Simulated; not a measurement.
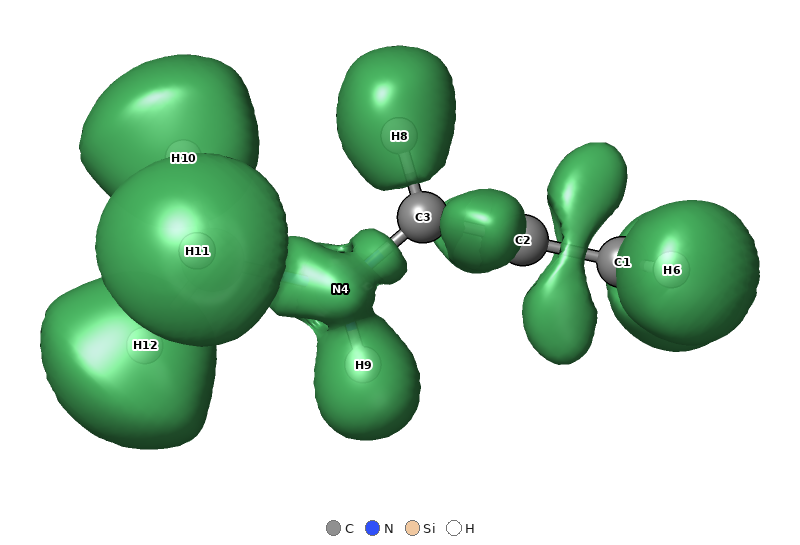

Figure 1: C₃H₇NSi. Isosurface of the electron localisation function at 0.75 (green), seen across its widest extent. Only the valence region is drawn (cores and ρ < 0.01 e/Å³ removed).

All numbers below come from an electronic-structure code, RKS BHLYP/6-31G*.

Input

```
crystal:
  periodic: [false, false, false]
  atoms:
    - { symbol: C, position_ang: [-1.1715, 1.8768, 1.7068] }
    - { symbol: C, position_ang: [-0.6662, 0.8537, 1.2051] }
    - { symbol: C, position_ang: [-0.1388, -0.204, 0.6966] }
    - { symbol: "N", position_ang: [0.2315, -0.2786, -0.6306] }
    - { symbol: Si, position_ang: [0.9688, -1.4334, -1.5782] }
    - { symbol: H, position_ang: [-0.617, 2.7281, 2.1243] }
    - { symbol: H, position_ang: [-2.2708, 2.0374, 1.6858] }
    - { symbol: H, position_ang: [0.1859, -1.0451, 1.3237] }
    - { symbol: H, position_ang: [-0.0311, 0.59, -1.0856] }
    - { symbol: H, position_ang: [0.6993, -2.7749, -0.9909] }
    - { symbol: H, position_ang: [2.4029, -1.1148, -1.493] }
    - { symbol: H, position_ang: [0.484, -1.2904, -2.93] }
basis:
  gaussian: { orbitals: "6-31G*" }
hamiltonian:
  xc: { name: BHLYP }
relax:
  f_tol: 0.02
  max_steps: 50
output:
  orbitals: {}
```

Launched as:

```sh
dft run input.yaml --threads 2 --pin off --max-ram 3072MiB --backend cpu --events-out ev --progress --plain --runs-dir out
```

The fields are those of the relaxed geometry.

Question: What do the ELF domains correspond to?

Answer: The surface consists of two regions between bonded C–C atoms (shared pairs), six regions around hydrogen nuclei and one joined region spread over several atoms (H, N), in which their bonds and any lone pairs are merged.

Values along some short contacts:
C–C (1.30 Å): the ELF peaks at about 0.90 between the atoms; a multiple bond. C–N (1.40 Å): the ELF peaks at about 0.95 between the atoms; localised, covalent bonding.

Run time: the BHLYP/6-31G* relaxation behind this (12 atoms in its input) took 23 s (wall time) on 2 threads of Arm Neoverse V1, with a peak memory of 0.19 GiB. The host was shared with other jobs. The program was a development build.
